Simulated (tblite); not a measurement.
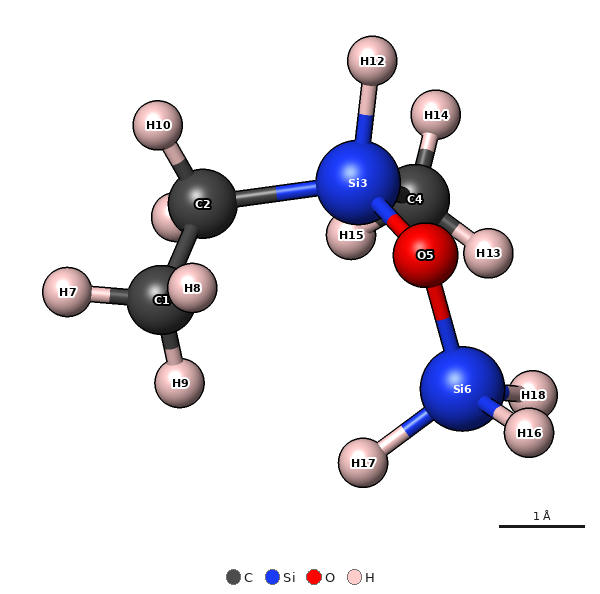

*The starting structure (ball-and-stick view, seen at a tilt; atoms are numbered from 1 in the order of the input).*

Bond lengths as drawn: C–C 1.50 Å, C–H 1.09 to 1.13 Å, C–Si 1.86 to 1.87 Å, H–Si 1.46 to 1.50 Å and O–Si 1.68 to 1.70 Å.

Run report: C3H12OSi2, geometry relaxation (part 1 of 2)

The run: geometry relaxation of C3H12OSi2, SMILES CC[Si@H](C)O[SiH3]. Method and program: GFN2-xTB geometry optimisation, gas phase (tblite 0.8.0).

Output
```
step      E/eV     max force
  0    -547.93641    2.242
  1    -548.16474    1.520
  2    -548.27960    0.743
  3    -548.34172    0.755
  4    -548.41484    0.575
  5    -548.44210    0.403
  6    -548.47272    0.421
  7    -548.49850    0.438
  8    -548.51884    0.428
  9    -548.53733    0.388
 10    -548.55783    0.355
 11    -548.57949    0.366
 12    -548.59802    0.295
 13    -548.60825    0.220
 14    -548.61451    0.173
 15    -548.62165    0.223
 16    -548.62899    0.251
 17    -548.63537    0.212
 18    -548.64119    0.195
 19    -548.64789    0.198
 20    -548.65635    0.250
 21    -548.66581    0.269
 22    -548.67329    0.175
 23    -548.67789    0.149
 24    -548.68174    0.159
 25    -548.68652    0.165
 26    -548.69160    0.166
 27    -548.69591    0.174
 28    -548.69925    0.128
 29    -548.70206    0.143
 30    -548.70446    0.143
 31    -548.70634    0.096
 32    -548.70765    0.098
 33    -548.70881    0.089
 34    -548.71029    0.126
 35    -548.71219    0.124
 36    -548.71407    0.117
 37    -548.71547    0.080
 38    -548.71642    0.087
 39    -548.71740    0.090
 40    -548.71869    0.089
 41    -548.72020    0.093
 42    -548.72167    0.084
 43    -548.72310    0.082
 44    -548.72458    0.083
 45    -548.72610    0.084
 46    -548.72721    0.134
 47    -548.72830    0.093
 48    -548.72919    0.072
 49    -548.73032    0.069
 50    -548.73133    0.077
 51    -548.73253    0.088
 52    -548.73365    0.081
 53    -548.73469    0.065
 54    -548.73544    0.093
 55    -548.73585    0.076
 56    -548.73671    0.047
 57    -548.73740    0.041
 58    -548.73800    0.044
 59    -548.73844    0.046
 60    -548.73892    0.048
 61    -548.73933    0.043
 62    -548.73979    0.048
 63    -548.74008    0.037
 64    -548.74035    0.032
 65    -548.74064    0.037
 66    -548.74103    0.042
 67    -548.74144    0.043
 68    -548.74174    0.037
 69    -548.74194    0.029
 70    -548.74214    0.030
 71    -548.74239    0.035
 72    -548.74267    0.040
 73    -548.74292    0.042
 74    -548.74312    0.046
 75    -548.74336    0.038
 76    -548.74370    0.037
 77    -548.74409    0.046
 78    -548.74441    0.046
 79    -548.74472    0.046
 80    -548.74508    0.051
 81    -548.74553    0.059
 82    -548.74608    0.080
 83    -548.74670    0.080
 84    -548.74723    0.076
 85    -548.74780    0.054
 86    -548.74831    0.051
 87    -548.74876    0.062
 88    -548.74932    0.056
 89    -548.74990    0.047
 90    -548.75038    0.045
 91    -548.75075    0.052
 92    -548.75105    0.062
 93    -548.75139    0.047
 94    -548.75173    0.038
 95    -548.75208    0.039
 96    -548.75225    0.038
 97    -548.75260    0.043
 98    -548.75288    0.045
 99    -548.75318    0.037
100    -548.75347    0.043
101    -548.75382    0.045
102    -548.75424    0.054
103    -548.75482    0.065
104    -548.75556    0.061
105    -548.75638    0.055
106    -548.75699    0.077
107    -548.75745    0.046
108    -548.75769    0.036
109    -548.75797    0.036
110    -548.75824    0.038
111    -548.75870    0.046
112    -548.75913    0.056
113    -548.75963    0.071
114    -548.76024    0.075
115    -548.76116    0.070
116    -548.76253    0.083
117    -548.76432    0.098
118    -548.76629    0.076
119    -548.75813    0.328
120    -548.76828    0.067
121    -548.76908    0.061
122    -548.76904    0.209
123    -548.77129    0.066
124    -548.77207    0.064
125    -548.77265    0.203
126    -548.77447    0.051
127    -548.77527    0.050
128    -548.77662    0.072
129    -548.77704    0.051
130    -548.77732    0.039
131    -548.77773    0.049
132    -548.77809    0.045
133    -548.77858    0.052
134    -548.77924    0.068
135    -548.77990    0.074
136    -548.78073    0.064
137    -548.78148    0.053
138    -548.78176    0.105
139    -548.78247    0.060
140    -548.78281    0.050
141    -548.78334    0.032
142    -548.78385    0.055
143    -548.78437    0.047
144    -548.78470    0.036
145    -548.78497    0.030
146    -548.78520    0.034
147    -548.78542    0.046
148    -548.78564    0.041
149    -548.78588    0.040
150    -548.78611    0.038
151    -548.78631    0.033
152    -548.78649    0.028
153    -548.78663    0.023
154    -548.78677    0.027
155    -548.78690    0.027
156    -548.78701    0.021
157    -548.78711    0.022
158    -548.78718    0.027
159    -548.78727    0.024
160    -548.78737    0.024
161    -548.78749    0.026
162    -548.78761    0.026
163    -548.78771    0.020
164    -548.78778    0.018
165    -548.78784    0.019
166    -548.78790    0.020
167    -548.78797    0.022
168    -548.78808    0.027
169    -548.78821    0.033
170    -548.78841    0.035
171    -548.78867    0.033
172    -548.78896    0.036
173    -548.78923    0.033
174    -548.78947    0.029
175    -548.78965    0.027
176    -548.78974    0.021
177    -548.78980    0.021
178    -548.78986    0.020
179    -548.78996    0.027
180    -548.79011    0.036
181    -548.79029    0.035
182    -548.79047    0.031
183    -548.79064    0.021
184    -548.79078    0.020
185    -548.79088    0.020
186    -548.79093    0.016
187    -548.79097    0.010
188    -548.79099    0.009
```

Trajectory as extended XYZ (Å, eV, eV/Å), 12 of the 189 frames kept, from step=0 to step=188
```
18
Properties=species:S:1:pos:R:3:forces:R:3 step=0 energy=-547.93641
C    -0.9970   -1.8988   -0.5709   -0.9970  -1.3050  -0.2410
C    -1.5469   -0.5368   -0.2536   -1.3860  -0.1110   0.0170
Si   -0.2822    0.6468    0.4323    0.1280   0.1790   1.9660
C    -0.1765    2.1102   -0.7203   -0.4020   0.6440  -0.2130
O     1.1846   -0.0439    0.8739    0.0460   0.5700  -2.1680
Si    2.3123   -0.1955   -0.3930    0.4160  -0.8080   1.2510
H    -1.8815   -2.5652   -0.7577    0.8050   0.2240   0.0040
H    -0.4970   -2.2945    0.3268    0.1840   0.0690  -0.7230
H    -0.3927   -1.9124   -1.4948   -0.0240  -0.0330   0.7780
H    -2.3856   -0.6882    0.4940    0.8460   0.3360  -0.7830
H    -2.0078   -0.1053   -1.1629    0.0370  -0.2420   0.4400
H    -0.8975    1.1624    1.6932    0.5240  -0.2280  -0.0640
H     0.8690    2.3280   -0.9143   -0.2870   0.4610  -0.1380
H    -0.7000    2.9785   -0.2664    0.6330  -0.4730  -0.4030
H    -0.6978    1.8974   -1.6585    0.3180   0.1790   0.0940
H     3.5595   -0.7153    0.2534   -0.6320   0.3060  -0.0440
H     1.9027   -1.2302   -1.3610   -0.0980   0.3060   0.1400
H     2.6255    1.0691   -1.0615   -0.1110  -0.0740   0.0890
18
Properties=species:S:1:pos:R:3:forces:R:3 step=17 energy=-548.63537
C    -1.0543   -1.9534   -0.5531    0.0240   0.0990  -0.0040
C    -1.6298   -0.5739   -0.2321   -0.0450   0.0220   0.0150
Si   -0.3772    0.7046    0.4461    0.0380   0.0150   0.1150
C    -0.2489    2.2013   -0.7227   -0.0090   0.0440  -0.0250
O     1.1144    0.0395    0.5372    0.0280  -0.0050  -0.1550
Si    2.3939   -0.2505   -0.4136    0.1150  -0.1330   0.0600
H    -1.8642   -2.6483   -0.7942    0.2040   0.0480   0.0310
H    -0.4784   -2.3434    0.2859   -0.1260   0.0040  -0.0520
H    -0.3851   -1.8770   -1.4079   -0.0370  -0.1060   0.0100
H    -2.4389   -0.7012    0.4872   -0.0230   0.0530   0.0360
H    -2.0884   -0.1812   -1.1421   -0.0770  -0.0070   0.0280
H    -0.5601    1.0399    1.8626   -0.0960   0.0170  -0.0720
H     0.7980    2.4439   -0.8735    0.0310   0.0110  -0.0230
H    -0.7247    3.1031   -0.3560   -0.1180  -0.0410   0.1320
H    -0.6807    1.9906   -1.6963   -0.0020  -0.0150  -0.0570
H     3.4102   -0.7147    0.5221   -0.0130  -0.0120   0.0130
H     2.0105   -1.2567   -1.4028    0.0690  -0.0090  -0.0290
H     2.7949    0.9836   -1.0879    0.0350   0.0150  -0.0220
18
Properties=species:S:1:pos:R:3:forces:R:3 step=34 energy=-548.71029
C    -1.0808   -1.9194   -0.5245    0.0020  -0.0140   0.0030
C    -1.6971   -0.5572   -0.2092    0.0520  -0.0460  -0.0290
Si   -0.3705    0.7069    0.3436   -0.0130  -0.0610   0.1100
C    -0.3424    2.2778   -0.7188   -0.0100   0.0070  -0.0040
O     1.0967    0.0049    0.2214    0.0190   0.0280  -0.0360
Si    2.5291   -0.3410   -0.4486    0.0120  -0.0300   0.0830
H    -1.8388   -2.6505   -0.8075   -0.0020   0.0720  -0.0070
H    -0.5474   -2.2998    0.3437   -0.0120  -0.0050  -0.0180
H    -0.3651   -1.8261   -1.3390   -0.0450  -0.0490   0.0130
H    -2.4440   -0.6829    0.5785    0.0420   0.0430  -0.0620
H    -2.2332   -0.1989   -1.0911   -0.0030  -0.0170   0.0440
H    -0.4933    0.9925    1.7796    0.0540   0.0070  -0.0300
H     0.6744    2.6454   -0.8091    0.0310   0.0130  -0.0100
H    -0.9346    3.0734   -0.2825   -0.0800   0.0060   0.0010
H    -0.7181    2.0944   -1.7204   -0.0130   0.0340  -0.0470
H     3.3429   -0.7870    0.6792    0.0020  -0.0080  -0.0190
H     2.3359   -1.3844   -1.4552   -0.0300  -0.0210   0.0030
H     3.0775    0.8582   -1.0812   -0.0070   0.0420   0.0030
18
Properties=species:S:1:pos:R:3:forces:R:3 step=51 energy=-548.73253
C    -1.1315   -1.9382   -0.5139    0.0160   0.0110   0.0060
C    -1.6636   -0.5385   -0.2084   -0.0330  -0.0530   0.0200
Si   -0.2988    0.7210    0.2575   -0.0550  -0.0230  -0.0220
C    -0.4735    2.3466   -0.7123    0.0210   0.0330   0.0190
O     1.1414    0.0473   -0.0742    0.0230   0.0040  -0.0130
Si    2.6463   -0.4106   -0.4395    0.0230  -0.0010  -0.0270
H    -1.9337   -2.6150   -0.8130    0.0130   0.0830   0.0270
H    -0.6440   -2.3562    0.3645    0.0050   0.0170  -0.0250
H    -0.3989   -1.8999   -1.3163   -0.0080  -0.0080   0.0010
H    -2.3717   -0.6161    0.6176   -0.0300   0.0260   0.0180
H    -2.2447   -0.1830   -1.0627    0.0690  -0.0050  -0.0100
H    -0.2514    0.9771    1.7035   -0.0140  -0.0170   0.0010
H     0.4619    2.8988   -0.7054    0.0080  -0.0140   0.0200
H    -1.2278    2.9871   -0.2628   -0.0060  -0.0480  -0.0520
H    -0.7462    2.1893   -1.7530   -0.0170  -0.0220   0.0390
H     3.2698   -0.8653    0.8043   -0.0260   0.0260  -0.0320
H     2.5338   -1.4936   -1.4182   -0.0100   0.0130   0.0120
H     3.3240    0.7553   -1.0090    0.0210  -0.0210   0.0170
18
Properties=species:S:1:pos:R:3:forces:R:3 step=68 energy=-548.74174
C    -1.1522   -1.9350   -0.4946    0.0060  -0.0130   0.0080
C    -1.6444   -0.5198   -0.2075   -0.0050  -0.0190  -0.0010
Si   -0.2571    0.7181    0.2322    0.0020   0.0030  -0.0220
C    -0.5316    2.3532   -0.6905    0.0060   0.0330  -0.0150
O     1.1743    0.1178   -0.2519    0.0010  -0.0120   0.0080
Si    2.6834   -0.4250   -0.4535   -0.0090   0.0000  -0.0170
H    -1.9800   -2.5864   -0.7746    0.0090   0.0170  -0.0010
H    -0.6681   -2.3585    0.3820    0.0200   0.0140   0.0040
H    -0.4298   -1.9263   -1.3072   -0.0020  -0.0130   0.0110
H    -2.3647   -0.5590    0.6114   -0.0120   0.0130  -0.0150
H    -2.1949   -0.1592   -1.0791   -0.0060  -0.0130   0.0060
H    -0.1371    0.9154    1.6826    0.0010  -0.0090  -0.0020
H     0.3433    2.9909   -0.6135   -0.0040   0.0270   0.0180
H    -1.3792    2.9017   -0.2918    0.0100  -0.0140   0.0270
H    -0.7216    2.1896   -1.7477    0.0150  -0.0130  -0.0170
H     3.1808   -0.8706    0.8474   -0.0090  -0.0040   0.0020
H     2.5953   -1.5296   -1.4089   -0.0090   0.0100   0.0050
H     3.4751    0.6890   -0.9761   -0.0150  -0.0040   0.0020
18
Properties=species:S:1:pos:R:3:forces:R:3 step=85 energy=-548.74780
C    -1.1358   -1.9361   -0.4484    0.0110  -0.0290  -0.0020
C    -1.6316   -0.5098   -0.2401   -0.0400  -0.0350  -0.0100
Si   -0.2408    0.7233    0.1851   -0.0050  -0.0230   0.0200
C    -0.5458    2.3887   -0.6676   -0.0100   0.0190   0.0040
O     1.1638    0.1230   -0.3681    0.0170   0.0210   0.0070
Si    2.6694   -0.4544   -0.4786    0.0040   0.0190  -0.0250
H    -1.9590   -2.6107   -0.6823   -0.0010   0.0210   0.0070
H    -0.6359   -2.3013    0.4451    0.0090  -0.0100   0.0080
H    -0.4236   -1.9655   -1.2687    0.0220  -0.0280   0.0040
H    -2.3712   -0.5062    0.5613   -0.0300   0.0070   0.0050
H    -2.1588   -0.1911   -1.1405   -0.0150   0.0150  -0.0220
H    -0.0848    0.8502    1.6405    0.0050   0.0320  -0.0040
H     0.2642    3.0857   -0.4736   -0.0340  -0.0090  -0.0030
H    -1.4681    2.8386   -0.3138    0.0180   0.0290   0.0200
H    -0.6338    2.2756   -1.7449    0.0340  -0.0020   0.0010
H     3.0929   -0.9000    0.8497   -0.0080  -0.0140  -0.0300
H     2.5928   -1.5564   -1.4383    0.0170   0.0140   0.0240
H     3.4973    0.6528   -0.9582    0.0080  -0.0260  -0.0030
```
